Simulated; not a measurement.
AsH$_{3}$: single-point calculation

AsH$_{3}$, SMILES [AsH3], computed with CCSD(T)/def2-TZVPP, RHF.

The geometry was optimised with PBE0/def2-SVP.

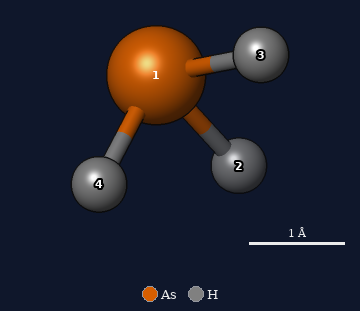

Figure 1. The input geometry (ball-and-stick view, seen at a tilt; atoms are numbered from 1 in the order of the input). Bond lengths as drawn: As–H 1.52 Å.

Key numbers

- outcome: converged
- total energy: −2236.245640 hartree
- SCF energy: −2235.931065 hartree
- MP2 energy: −2236.217949 hartree
- CCSD energy: −2236.235916 hartree
- correlation energy: −0.314575 hartree
- (T) correction: −0.009724 hartree
- basis functions: 90
- T1 diagnostic: 0.011
- SCF solution under orbital rotations: stable
- hardware: 1 thread of Intel Xeon @ 2.50GHz (Skylake/Cascade Lake), 32 GiB of memory available, shared host
- wall time: 2.6 s
- peak memory: 0.22 GiB

Input file
```yaml
crystal:
  periodic: [false, false, false]
  atoms:
    - {symbol: As, position_ang: [-0.216123, 0.488354, -0.346530]}
    - {symbol: H, position_ang: [0.350680, 0.631926, 1.061798]}
    - {symbol: H, position_ang: [-1.070579, -0.707046, 0.061135]}
    - {symbol: H, position_ang: [0.936021, -0.413334, -0.776404]}
basis:
  gaussian:
    orbitals: def2-TZVPP
scf:
  omitted_lower_state_checks: [cluster_reference, increment]
correlation:
  method: ccsd_t
  frozen_orbitals: {As: 9, H: 0}
```

Run as:
```bash
dft run job.yaml --threads 1 --pin off --max-ram 3480MiB --events-out events.jsonl --progress --plain --runs-dir runs
```

What the program printed
```
Functional definition: HF
  name "HF"
  exchange = exact_x
  correlation = 0
these checks for a lower state are left out or cut short: cluster_reference, increment
537 factors; integrals over basis functions are off by at most 9.3e-4 eV
mean field evaluation 1: about -60842.2389 eV, gradient 8.7e0 eV
mean field evaluation 2: about -60842.3026 eV, gradient 8.8e0 eV
mean field evaluation 4: about -60842.7811 eV, gradient 6.9e-1 eV
mean field evaluation 8: about -60842.7838 eV, gradient 3.6e-2 eV
mean field -60842.78382130 eV, -2235.9310647128 hartree, gradient 2.3e-6 eV, S^2 0.000000; 0 other end points of the search recorded, 0 dependent functions left out
9 core orbitals not correlated: weight in the atoms' cores, before any rotation towards them, 1.000 or more for the frozen orbitals, at most 0.000 for the correlated occupied ones
reference -60842.78382130 eV, -2235.9310647128 hartree; 9, 9 occupied and 72, 72 virtual orbitals, 537 factors
second order -7.80652257 eV of doubles, -0.00000000 eV of singles
cycle   1  -7.98458997 eV  change   -1.8e-1 eV  update   6.8e-2
cycle   2  -8.28464283 eV  change   -3.0e-1 eV  update   2.1e-2
cycle   3  -8.29677171 eV  change   -1.2e-2 eV  update   8.5e-3
cycle   4  -8.29604633 eV  change    7.3e-4 eV  update   2.4e-3
cycle   5  -8.29559579 eV  change    4.5e-4 eV  update   6.1e-4
cycle   6  -8.29538648 eV  change    2.1e-4 eV  update   2.0e-4
cycle   7  -8.29540790 eV  change   -2.1e-5 eV  update   5.8e-5
cycle   8  -8.29542418 eV  change   -1.6e-5 eV  update   1.7e-5
perturbative correction -0.26459924 eV, -0.0097238429 hartree
Total energy: -60851.34384473 eV, -2236.2456397716 hartree
Checks for a lower state left out: cluster_reference, increment
```
